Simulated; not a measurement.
# Cu4Re3: one candidate of a structure search, part 2 of 4

Where does this trial cell of Cu4Re3 go when cell and atoms are let free?

DFT PBE, scalar-relativistic, plane waves, PAW. Earlier steps stand in the parts before.

### Step 3. A loose first relaxation

The input, input.yaml:

```yaml
crystal:
  lattice:
    - [4.61847787, 0.0, 0.0]
    - [0.0, 4.61847787, 0.0]
    - [0.0, 0.0, 4.61847787]
  atoms:
    - { symbol: Cu, position: [0.0, 0.0, 0.0] }
    - { symbol: Cu, position: [0.0, 0.5, 0.5] }
    - { symbol: Cu, position: [0.5, 0.0, 0.5] }
    - { symbol: Cu, position: [0.5, 0.5, 0.0] }
    - { symbol: Re, position: [0.5, 0.0, 0.0] }
    - { symbol: Re, position: [0.0, 0.5, 0.0] }
    - { symbol: Re, position: [0.0, 0.0, 0.5] }
basis:
  ecutwfc: 420
kpoints:
  mp_grid: { grid: [4, 4, 4] }
hamiltonian:
  xc: pbe
scf:
  occupations: { method: gaussian, width: 0.1 }
  lower_state_search: "off"
output:
  forces: true
  stress: true
  eigenvalues: true
relax:
  adjacent_minimum: "off"
  f_tol: 0.04
  max_steps: 70
  cell: { stress_tol: 0.4 }
```

Started as:

```sh
dft run input.yaml --threads 1 --pin off --max-ram 2560MiB --backend cpu --events-out ev --progress --plain --runs-dir out
```

What it wrote:

```text
Warning: RAYON_NUM_THREADS=1 ignored (pool sized by the plan → 1); use --threads N
Engine: dft, x86_64-unknown-linux-gnu
Pseudopotentials: kind: paw
Pseudopotential: Cu, paw, valence charge 19, recommended cutoff 420 eV (normal), Cu.paw
Pseudopotential: Re, paw, valence charge 15, recommended cutoff 420 eV (normal), Re.paw
Functional definition: PBE
  parameter kappa = 0.804
  parameter beta = 0.06672455060314922
  exchange = pbe_x(kappa = kappa, mu = beta*pi^2/3)
  correlation = pbe_c(beta = beta)
Crystal: 7 atoms, lattice volume = 98.514 Å³
Basis set: ecut = 420 eV, 1935 PW (Γ), exchange–correlation on 64×64×64 points (8 copies of the dense FFT grid, shifted against one another)
Bands: 73, of which v1, the nominal top of the filled ones, is band 61 counted from 1 (60 counted from 0)
Symmetry: 48 space group operations
Space group: Pm-3m (ITA 221), of the structure as read, at distance tolerance 4.6e-5 Å
k-points: 10 of 64
Non-local potential: Cu, projectors of the file, l = 0: 3, l = 1: 2, l = 2: 3, l = 3: 1
Non-local potential: Re, projectors of the file, l = 0: 3, l = 1: 2, l = 2: 2, l = 3: 1
PAW form: soft (Blöchl's): semilocal exchange-correlation on the pseudo side does not see the compensation charge
PAW one-centre angular grid: Cu, 590 points (default); XC on 64 Gauss nodes
PAW one-centre angular grid: Re, 590 points (default); XC on 64 Gauss nodes
Initial density: superposition of atomic densities (neutral atoms: chi_scale 0, normalization atom), corrected by the library's trained network
Initial wavefunctions: pseudopotential atomic-orbital guess
Functional: x = pbe(κ = 0.804, μ = 0.2195149727645171), c = pbe(β = 0.06672455060314922)
SCF iter   1: F=—  HF=-59091.924644 eV  |F-HF|=—  |Δ(HF+E_count)|=         —  Δρ=2.49e-2  dr2=6.14e-1  ethr=1.77e-3  ⟨swp⟩=6.3  Hψ=2476  notcnv=0  defer=4
preconditioner: auto → LDOS  [metal: Δε(μ)=0.007 eV  Ē_g=7.187 eV  σ=0.100 eV  W_gap=0.04  n_scr=32 (ndim 8)  ℏωp=30.2 eV  f_vac=0.036  D(μ)=6.94/eV (n_scr^D=80)  β→1.0]
SCF iter   2: F=—  HF=-59091.830437 eV  |F-HF|=—  |Δ(HF+E_count)|=   9.42e-2  Δρ=1.20e-2  dr2=8.92e-2  ethr=5.07e-4  ⟨swp⟩=2.6  Hψ=1163  notcnv=0  defer=44
SCF iter   3: F=—  HF=-59091.836335 eV  |F-HF|=—  |Δ(HF+E_count)|=   5.90e-3  Δρ=1.08e-2  dr2=7.89e-2  ethr=7.37e-5  ⟨swp⟩=2.0  Hψ=1208  notcnv=0  defer=44
SCF iter   4: F=—  HF=-59091.825209 eV  |F-HF|=—  |Δ(HF+E_count)|=   1.11e-2  Δρ=6.35e-3  dr2=2.60e-2  ethr=6.52e-5  ⟨swp⟩=2.0  Hψ=1191  notcnv=0  defer=44
SCF iter   5: F=—  HF=-59091.821542 eV  |F-HF|=—  |Δ(HF+E_count)|=   3.67e-3  Δρ=2.16e-3  dr2=3.11e-3  ethr=2.15e-5  ⟨swp⟩=2.0  Hψ=888  notcnv=0  defer=41
SCF iter   6: F=—  HF=-59091.821122 eV  |F-HF|=—  |Δ(HF+E_count)|=   4.20e-4  Δρ=5.11e-4  dr2=1.64e-4  ethr=2.57e-6  ⟨swp⟩=2.0  Hψ=957  notcnv=0  defer=41
SCF iter   7: F=—  HF=-59091.821103 eV  |F-HF|=—  |Δ(HF+E_count)|=   1.92e-5  Δρ=9.02e-5  dr2=5.16e-6  ethr=1.35e-7  ⟨swp⟩=2.1  Hψ=904  notcnv=0  defer=41
SCF iter   8: F=—  HF=-59091.821285 eV  |F-HF|=—  |Δ(HF+E_count)|=   1.81e-4  Δρ=3.46e-5  dr2=7.41e-7  ethr=4.26e-9  ⟨swp⟩=2.0  Hψ=1020  notcnv=0  defer=41
SCF iter   9: F=—  HF=-59091.821285 eV  |F-HF|=—  |Δ(HF+E_count)|=   4.80e-8  Δρ=1.53e-5  dr2=1.71e-7  ethr=6.12e-10  ⟨swp⟩=1.5  Hψ=691  notcnv=0  defer=41
SCF iter  10: F=-59091.821285 eV  HF=-59091.821285 eV  |F-HF|=6.40e-9  |Δ(HF+E_count)|=   1.53e-8  Δρ=2.92e-6  dr2=5.83e-9  ethr=8.26e-11  ⟨swp⟩=9.5  Hψ=2805  notcnv=0
SCF 1 converged in 10 iterations: F = -59091.821285 eV  dr2 = 5.83e-9
relax step   1: F+E_penalty+E_count = -59091.82128458 eV  Δ(F+E_penalty+E_count) = +0.000e0 eV  max|allowed force component| = 8.264e-29 eV/Å  Δτ_max = 0.0000 Å  P = +38.849 GPa  Ω = 98.514 Å³  (10 SCF iters, dr2 threshold 1.00e-7 eV, accepted)
Crystal: 7 atoms, lattice volume = 113.635 Å³
Basis set: ecut = 420 eV, 2205 PW (Γ), exchange–correlation on 64×64×64 points (8 copies of the dense FFT grid, shifted against one another)
Initial density: handed on by an earlier stage of this run
Initial wavefunctions: those handed on with the density
SCF iter   1: F=—  HF=-59094.230271 eV  |F-HF|=—  |Δ(HF+E_count)|=         —  Δρ=6.47e-2  dr2=4.21e0  ethr=3.10e-3  ⟨swp⟩=5.3  Hψ=2766  notcnv=0  defer=3
preconditioner: auto → LDOS  [metal: Δε(μ)=0.104 eV  Ē_g=6.492 eV  σ=0.100 eV  W_gap=0.49  n_scr=32 (ndim 8)  ℏωp=28.1 eV  f_vac=0.041  D(μ)=6.93/eV (n_scr^D=80)  β→1.0]
SCF iter   2: F=—  HF=-59094.925685 eV  |F-HF|=—  |Δ(HF+E_count)|=   6.95e-1  Δρ=1.22e-1  dr2=1.06e1  ethr=3.10e-3  ⟨swp⟩=2.9  Hψ=1466  notcnv=0  defer=39  recentre
SCF iter   3: F=—  HF=-59093.728595 eV  |F-HF|=—  |Δ(HF+E_count)|=    1.20e0  Δρ=2.90e-2  dr2=7.35e-1  ethr=3.10e-3  ⟨swp⟩=2.1  Hψ=1389  notcnv=0  defer=40
SCF iter   4: F=—  HF=-59093.624632 eV  |F-HF|=—  |Δ(HF+E_count)|=   1.04e-1  Δρ=4.73e-3  dr2=1.73e-2  ethr=6.07e-4  ⟨swp⟩=2.0  Hψ=1106  notcnv=0  defer=40
SCF iter   5: F=—  HF=-59093.626095 eV  |F-HF|=—  |Δ(HF+E_count)|=   1.46e-3  Δρ=2.10e-3  dr2=4.63e-3  ethr=1.43e-5  ⟨swp⟩=2.0  Hψ=848  notcnv=0  defer=40
SCF iter   6: F=—  HF=-59093.625833 eV  |F-HF|=—  |Δ(HF+E_count)|=   2.62e-4  Δρ=1.15e-3  dr2=1.35e-3  ethr=3.83e-6  ⟨swp⟩=2.0  Hψ=828  notcnv=0  defer=40
SCF iter   7: F=—  HF=-59093.625768 eV  |F-HF|=—  |Δ(HF+E_count)|=   6.52e-5  Δρ=7.60e-4  dr2=5.96e-4  ethr=1.12e-6  ⟨swp⟩=1.0  Hψ=690  notcnv=0  defer=40
SCF iter   8: F=—  HF=-59093.625688 eV  |F-HF|=—  |Δ(HF+E_count)|=   7.95e-5  Δρ=9.90e-5  dr2=8.16e-6  ethr=4.93e-7  ⟨swp⟩=1.8  Hψ=774  notcnv=0  defer=40
SCF iter   9: F=—  HF=-59093.625688 eV  |F-HF|=—  |Δ(HF+E_count)|=   1.07e-7  Δρ=6.82e-5  dr2=4.22e-6  ethr=6.75e-9  ⟨swp⟩=2.0  Hψ=1230  notcnv=0  defer=40
SCF iter  10: F=-59093.625688 eV  HF=-59093.625688 eV  |F-HF|=5.41e-7  |Δ(HF+E_count)|=   2.23e-7  Δρ=2.38e-5  dr2=4.90e-7  ethr=5.79e-10  ⟨swp⟩=8.9  Hψ=3206  notcnv=0
SCF 2 converged in 10 iterations: F = -59093.625688 eV  dr2 = 4.90e-7
relax step   2: F+E_penalty+E_count = -59093.62568760 eV  Δ(F+E_penalty+E_count) = -1.804e0 eV  max|allowed force component| = 3.347e-29 eV/Å  Δτ_max = 0.0000 Å  P = +3.892 GPa  Ω = 113.635 Å³  energy of the carried Pulay correction = -1.203e-2 eV  (10 SCF iters, dr2 threshold 7.00e-7 eV, accepted)
Crystal: 7 atoms, lattice volume = 115.609 Å³
Basis set: ecut = 420 eV, 2301 PW (Γ), exchange–correlation on 64×64×64 points (8 copies of the dense FFT grid, shifted against one another)
iter 1 solved again at ethr=5.79e-5 eV; its pass at ethr=3.10e-3 eV (dr2=7.00e-2 eV) is discarded
SCF iter   1: F=—  HF=-59093.661900 eV  |F-HF|=—  |Δ(HF+E_count)|=         —  Δρ=8.36e-3  dr2=6.79e-2  ethr=5.79e-5  ⟨swp⟩=1.2  Hψ=2900  notcnv=0
preconditioner: auto → LDOS  [metal: Δε(μ)=0.044 eV  Ē_g=6.050 eV  σ=0.100 eV  W_gap=0.24  n_scr=32 (ndim 8)  ℏωp=27.8 eV  f_vac=0.041  D(μ)=8.15/eV (n_scr^D=80)  β→1.0]
SCF iter   2: F=—  HF=-59093.655660 eV  |F-HF|=—  |Δ(HF+E_count)|=   6.24e-3  Δρ=4.56e-3  dr2=1.30e-2  ethr=5.61e-5  ⟨swp⟩=2.0  Hψ=1026  notcnv=0
SCF iter   3: F=—  HF=-59093.654199 eV  |F-HF|=—  |Δ(HF+E_count)|=   1.46e-3  Δρ=2.50e-3  dr2=5.94e-3  ethr=1.08e-5  ⟨swp⟩=2.0  Hψ=1220  notcnv=0
SCF iter   4: F=—  HF=-59093.653665 eV  |F-HF|=—  |Δ(HF+E_count)|=   5.34e-4  Δρ=8.57e-4  dr2=6.90e-4  ethr=4.91e-6  ⟨swp⟩=2.0  Hψ=806  notcnv=0
SCF iter   5: F=—  HF=-59093.653582 eV  |F-HF|=—  |Δ(HF+E_count)|=   8.26e-5  Δρ=3.08e-4  dr2=1.04e-4  ethr=5.70e-7  ⟨swp⟩=1.7  Hψ=774  notcnv=0
SCF iter   6: F=—  HF=-59093.653589 eV  |F-HF|=—  |Δ(HF+E_count)|=   6.92e-6  Δρ=3.56e-4  dr2=1.12e-4  ethr=8.58e-8  ⟨swp⟩=2.0  Hψ=921  notcnv=0
SCF iter   7: F=—  HF=-59093.653576 eV  |F-HF|=—  |Δ(HF+E_count)|=   1.25e-5  Δρ=8.35e-5  dr2=6.57e-6  ethr=8.58e-8  ⟨swp⟩=2.0  Hψ=884  notcnv=0
SCF iter   8: F=-59093.653577 eV  HF=-59093.653577 eV  |F-HF|=7.56e-9  |Δ(HF+E_count)|=   2.17e-7  Δρ=1.01e-5  dr2=5.87e-8  ethr=5.79e-10  ⟨swp⟩=3.4  Hψ=3013  notcnv=0
SCF 3 converged in 8 iterations: F = -59093.653577 eV  dr2 = 5.87e-8
relax step   3: F+E_penalty+E_count = -59093.65357656 eV  Δ(F+E_penalty+E_count) = -2.789e-2 eV  max|allowed force component| = 1.176e-29 eV/Å  Δτ_max = 0.0000 Å  P = +0.916 GPa  Ω = 115.609 Å³  energy of the carried Pulay correction = -1.348e-2 eV  (8 SCF iters, dr2 threshold 7.00e-7 eV, accepted)
[... 11 lines left out ...]
relax step   4: F+E_penalty+E_count = -59093.65493788 eV  Δ(F+E_penalty+E_count) = -1.361e-3 eV  max|allowed force component| = 2.543e-29 eV/Å  Δτ_max = 0.0000 Å  P = -0.010 GPa  Ω = 116.260 Å³  energy of the carried Pulay correction = -1.395e-2 eV  (7 SCF iters, dr2 threshold 7.00e-7 eV, accepted)
Basis set: ecut = 420 eV, 2301 PW (Γ), exchange–correlation on 72×72×72 points (8 copies of the dense FFT grid, shifted against one another)
Initial wavefunctions: pseudopotential atomic-orbital guess (no wavefunctions were taken with the density)
iter 1 solved again at ethr=1.88e-7 eV; its pass at ethr=3.10e-3 eV (dr2=2.28e-4 eV) is discarded
SCF iter   1: F=—  HF=-59093.646759 eV  |F-HF|=—  |Δ(HF+E_count)|=         —  Δρ=2.15e-3  dr2=1.71e-4  ethr=1.88e-7  ⟨swp⟩=3.3  Hψ=4282  notcnv=0
preconditioner: auto → LDOS  [metal: Δε(μ)=0.079 eV  Ē_g=5.974 eV  σ=0.100 eV  W_gap=0.42  n_scr=32 (ndim 8)  ℏωp=27.8 eV  f_vac=0.044  D(μ)=7.83/eV (n_scr^D=80)  β→1.0]
SCF iter   2: F=—  HF=-59093.674893 eV  |F-HF|=—  |Δ(HF+E_count)|=   2.81e-2  Δρ=2.51e-3  dr2=4.99e-3  ethr=1.42e-7  ⟨swp⟩=3.0  Hψ=1538  notcnv=0  recentre
SCF iter   3: F=—  HF=-59093.670248 eV  |F-HF|=—  |Δ(HF+E_count)|=   4.65e-3  Δρ=1.18e-3  dr2=6.10e-4  ethr=1.42e-7  ⟨swp⟩=2.5  Hψ=1348  notcnv=0
SCF iter   4: F=—  HF=-59093.673987 eV  |F-HF|=—  |Δ(HF+E_count)|=   3.74e-3  Δρ=9.86e-4  dr2=6.85e-4  ethr=1.42e-7  ⟨swp⟩=2.0  Hψ=1030  notcnv=0
SCF iter   5: F=—  HF=-59093.674159 eV  |F-HF|=—  |Δ(HF+E_count)|=   1.72e-4  Δρ=3.03e-4  dr2=8.04e-5  ethr=1.42e-7  ⟨swp⟩=2.0  Hψ=1017  notcnv=0
SCF iter   6: F=—  HF=-59093.674146 eV  |F-HF|=—  |Δ(HF+E_count)|=   1.29e-5  Δρ=1.24e-4  dr2=1.47e-5  ethr=6.64e-8  ⟨swp⟩=1.3  Hψ=738  notcnv=0
SCF iter   7: F=—  HF=-59093.674162 eV  |F-HF|=—  |Δ(HF+E_count)|=   1.52e-5  Δρ=9.04e-5  dr2=6.89e-6  ethr=1.21e-8  ⟨swp⟩=1.2  Hψ=732  notcnv=0
SCF iter   8: F=—  HF=-59093.674170 eV  |F-HF|=—  |Δ(HF+E_count)|=   8.06e-6  Δρ=2.92e-5  dr2=7.95e-7  ethr=5.69e-9  ⟨swp⟩=2.0  Hψ=842  notcnv=0
SCF iter   9: F=—  HF=-59093.674170 eV  |F-HF|=—  |Δ(HF+E_count)|=   1.15e-9  Δρ=4.88e-6  dr2=2.43e-8  ethr=6.57e-10  ⟨swp⟩=2.0  Hψ=956  notcnv=0
SCF iter  10: F=-59093.674170 eV  HF=-59093.674170 eV  |F-HF|=9.09e-10  |Δ(HF+E_count)|=   2.12e-8  Δρ=1.16e-6  dr2=9.37e-10  ethr=3.70e-12  ⟨swp⟩=3.2  Hψ=2778  notcnv=0
SCF 5 converged in 10 iterations: F = -59093.674170 eV  dr2 = 9.37e-10
relax step   5: F+E_penalty+E_count = -59093.67416964 eV  Δ(F+E_penalty+E_count) = -1.923e-2 eV  max|allowed force component| = 6.025e-29 eV/Å  Δτ_max = 0.0000 Å  P = +0.221 GPa  Ω = 116.260 Å³  stress off target by 2.21e-1 GPa  SCF on the basis re-selected at this cell (its energy is not comparable with the rows above)  (10 SCF iters)
basis re-selected at this cell: Δ(F+E_penalty+E_count) = -1.923e-2 eV, ΔP = +0.231 GPa vs the last step (what re-selecting the basis moved, of the pressure what is left beyond the Pulay correction that the steps carried, after the strain that the cell walked since its last selection, with what the two solves' SCF thresholds leave and, on support functions, any second-order correction that the steps lacked; it is no measure of the basis error at this ecutwfc). The dense FFT grid was sized anew with the basis: this SCF ran on 36×36×36 points, the steps before it on 32×32×32, so part of this shift can come from that change (see relax.cell in the input reference). This SCF's stress stands 2.21e-1 GPa from its target on what of the cell is left free (relax.cell.stress_tol is 4.00e-1 GPa) and its largest allowed force component is 6.03e-29 eV/Å (relax.f_tol is 4.00e-2 eV/Å): within both
SCF converged after 10 iterations
Free energy (F): -59093.674170 eV
Harris-Foulkes:  -59093.674170 eV  (|F-HF|=9.09e-10)
Internal energy: -59093.635100 eV  (E = F + TS)
E sigma→0 (E₀):  -59093.654635 eV
Entropy (-TS):   -0.039069 eV (-5.581 meV/atom)
Fermi energy:    14.879500 eV
--- Per-component energies (eV) ---
  E_band       = -2214.007028
  E_kinetic    = 2802.241960
  E_local      = -22686.979616  (includes V_loc(G=0)·N_el)
  E_nonlocal   = 1689.895843
  E_hartree    = 9769.007363
  E_xc         = -1560.522359
  E_vxc        = -1362.037162  (∫ρ·V_xc dr)
  E_paw        = -32606.563952  (= ΣΔE_a)
  E_vpaw       = -2195.142324  (= ΣTr[D̂ρ^β])
  E_aug_tail   = 0.000834  (compensation charges beyond the density's cutoff)
  E_ewald      = -16500.715173
  E_smearing   = -0.039069  (= −TS)
  E_closure    = 0.000000  (closes the sum)
  Σ components = -59093.674170   (vs F -59093.674170, Δ=0.00e0)
--- Forces (eV/Å), atoms counted from 1 ---
  atom   1  Cu     0.00000000    -0.00000000    -0.00000000
  atom   2  Cu    -0.00000000    -0.00000000    -0.00000000
  atom   3  Cu    -0.00000000     0.00000000    -0.00000000
  atom   4  Cu     0.00000000     0.00000000     0.00000000
  atom   5  Re     0.00000000    -0.00000000    -0.00000000
  atom   6  Re     0.00000000    -0.00000000     0.00000000
  atom   7  Re     0.00000000     0.00000000    -0.00000000
  max |Σ_I F_I| component: 6.42e-29 eV/Å
--- Stress (GPa, compression-positive) ---
        0.220621       0.000000       0.000000
        0.000000       0.220621       0.000000
        0.000000       0.000000       0.220621
  P = ⅓ Tr σ = 0.2206 GPa (2.206 kbar)
--- Band table (eV; the first three rows and the last of 10) ---
  k-point 0: bands = ["-98.2407", "-97.9238", "-97.9237", "-97.9237", "-65.1163", "-65.1120", "-65.1120", "-55.5998", "-55.5998", "-55.5998", "-55.4029", "-55.4029", "-55.4029", "-55.4028", "-55.4028", "-55.4028", "-55.0461", "-55.0461", "-55.0461", "-27.0233", "-27.0233", "-27.0233", "-26.9982", "-26.9982", "-26.9982", "-26.9252", "-26.9252", "-26.9252", "6.6982", "9.7638", "9.7638", "9.7638", "9.7741", "9.7741", "10.1052", "10.2796", "10.2796", "10.5657", "10.7813", "10.7813", "11.2300", "11.2300", "11.2300", "11.9060", "12.0408", "12.0408", "12.0408", "12.3999", "12.3999", "12.3999", "13.2150", "13.2150", "14.4609", "14.4609", "14.4609", "14.9148", "14.9148", "14.9148", "15.5389", "15.5389", "15.5389", "16.0815", "16.0815", "16.0815", "16.9703", "16.9703", "17.1951", "19.5022", "19.5022", "19.9749", "19.9749", "19.9749", "20.4720"]
  k-point 1: bands = ["-98.2407", "-97.9238", "-97.9237", "-97.9237", "-65.1159", "-65.1127", "-65.1121", "-55.5998", "-55.5998", "-55.5993", "-55.4029", "-55.4029", "-55.4028", "-55.4028", "-55.4025", "-55.4024", "-55.0461", "-55.0461", "-55.0461", "-27.0196", "-27.0186", "-27.0186", "-27.0017", "-26.9997", "-26.9997", "-26.9361", "-26.9286", "-26.9286", "7.1458", "9.5922", "9.8323", "10.0458", "10.0591", "10.0591", "10.2658", "10.3859", "10.4747", "10.7209", "10.8760", "11.1531", "11.1605", "11.3783", "11.3783", "11.7751", "11.7751", "11.9645", "12.0412", "12.2633", "12.2633", "12.4028", "12.7067", "13.2150", "13.6524", "14.1218", "14.1218", "14.6653", "14.6653", "14.9273", "15.2566", "15.2566", "15.4697", "15.5468", "15.6096", "16.0763", "16.7454", "16.7454", "16.9998", "19.2225", "19.4060", "19.7685", "19.7685", "20.2802", "21.2872"]
  k-point 2: bands = ["-98.2407", "-97.9238", "-97.9237", "-97.9237", "-65.1151", "-65.1137", "-65.1123", "-55.5998", "-55.5998", "-55.5989", "-55.4029", "-55.4029", "-55.4029", "-55.4029", "-55.4021", "-55.4019", "-55.0461", "-55.0461", "-55.0461", "-27.0145", "-27.0121", "-27.0121", "-27.0051", "-27.0029", "-27.0029", "-26.9484", "-26.9321", "-26.9321", "7.8987", "8.9732", "9.9103", "10.2619", "10.3439", "10.3506", "10.6639", "10.7227", "10.7227", "10.9850", "10.9850", "11.0664", "11.2703", "11.3097", "11.6814", "11.6814", "11.9138", "12.0417", "12.0570", "12.0883", "12.0883", "12.4057", "12.4250", "13.3064", "13.3913", "13.5485", "13.6523", "14.1686", "14.1686", "14.2523", "14.2523", "14.9353", "14.9353", "14.9430", "15.3992", "16.0711", "16.9953", "17.5172", "17.5172", "19.1457", "19.1875", "19.2525", "19.2525", "20.3520", "22.4015"]
  k-point 9: bands = ["-98.2407", "-97.9237", "-97.9237", "-97.9237", "-65.1143", "-65.1143", "-65.1143", "-55.5989", "-55.5989", "-55.5989", "-55.4021", "-55.4021", "-55.4021", "-55.4020", "-55.4020", "-55.4020", "-55.0471", "-55.0456", "-55.0456", "-27.0409", "-27.0409", "-27.0409", "-27.0109", "-26.9790", "-26.9790", "-26.9790", "-26.9172", "-26.9172", "10.2722", "10.2722", "10.2722", "10.7061", "11.0079", "11.0079", "11.0079", "11.4427", "11.4427", "11.4996", "11.6325", "11.6325", "11.6325", "11.9153", "11.9153", "11.9153", "11.9341", "11.9341", "12.2472", "12.2472", "12.2472", "12.2540", "12.2540", "12.2540", "12.7159", "12.7159", "12.7159", "13.3091", "13.3352", "13.3352", "13.3352", "13.9682", "13.9682", "13.9682", "14.6495", "14.6495", "15.5302", "15.5302", "15.5302", "16.7139", "16.7139", "16.7139", "19.1621", "26.2574", "26.4337"]
--- Relaxed structure (4 steps of the walk, 4 accepted, 1 SCFs on fresh bases) ---
  F+E_penalty+E_count = -59093.67416964 eV   max|allowed force component| = 6.025e-29 eV/Å   (the final SCF, on the basis selected at the relaxed cell)
  cell:  # Å, volume = 116.2601 Å³
    - [4.880641640089902, -4.525935369310004e-33, 5.456801509097168e-34]
    - [-4.525935369310004e-33, 4.880641640089902, 0.0]
    - [5.456801509097168e-34, 0.0, 4.880641640089902]
  atoms:
    - { symbol: Cu, position: [3.8783978984529174e-38, 1.5513591617673702e-38, 6.787196325846794e-39] }
    - { symbol: Cu, position: [7.27199606050945e-38, 0.5, 0.5] }
    - { symbol: Cu, position: [0.5, 2.2300787865792588e-38, 0.5] }
    - { symbol: Cu, position: [0.5, 0.5, 3.393598161885679e-38] }
    - { symbol: Re, position: [0.5, 8.726395303115497e-39, 6.787196325856115e-39] }
    - { symbol: Re, position: [1.1344313853518204e-37, 0.5, -3.3935981618397853e-38] }
    - { symbol: Re, position: [1.8422390023872055e-38, -1.8422390056259255e-38, 0.5] }
```

Run time: 29 s. Hardware: 1 thread of Intel Xeon Platinum 8488C (Sapphire Rapids), shared host; peak memory 0.5 GiB.

Step by step:

| step | E - E(step 1) (eV/cell) | largest force component (eV/Å) | pressure (GPa) | volume (Å³) |
| --- | --- | --- | --- | --- |
| 1 | 0.0000 | 0.0000 | 38.85 | 98.51 |
| 2 | -1.8044 | 0.0000 | 3.89 | 113.64 |
| 3 | -1.8323 | 0.0000 | 0.92 | 115.61 |
| 4 | -1.8337 | 0.0000 | -0.01 | 116.26 |
| 5 | -1.8529 | 0.0000 | 0.22 | 116.26 |

Step 1 is the start. Step 5 repeats the geometry before it on a plane-wave basis chosen anew for that cell, so its energy need not be comparable with the rows above.

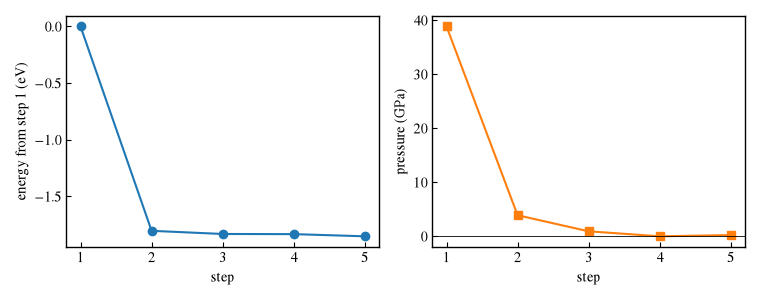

Energy and pressure along the relaxation.

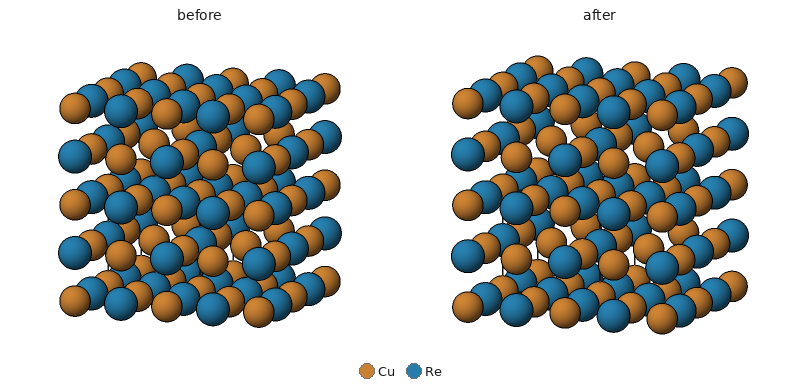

The structure before (left) and after (right) the relaxation, drawn at the same scale.

|  | before | after | change |
| --- | --- | --- | --- |
| a (Å) | 4.618 | 4.881 | +5.7 % |
| b (Å) | 4.618 | 4.881 | +5.7 % |
| c (Å) | 4.618 | 4.881 | +5.7 % |
| volume (Å³/atom) | 14.07 | 16.61 | +18.0 % |
| shortest distance (Å) | 2.309 | 2.440 | +5.7 % |
| space group (0.01 Å) | Pm-3m | Pm-3m | same |

Forces and stress were held to the start's 48 operations: a distortion of lower symmetry was not tested.

(Continued in part 3 of 4.)
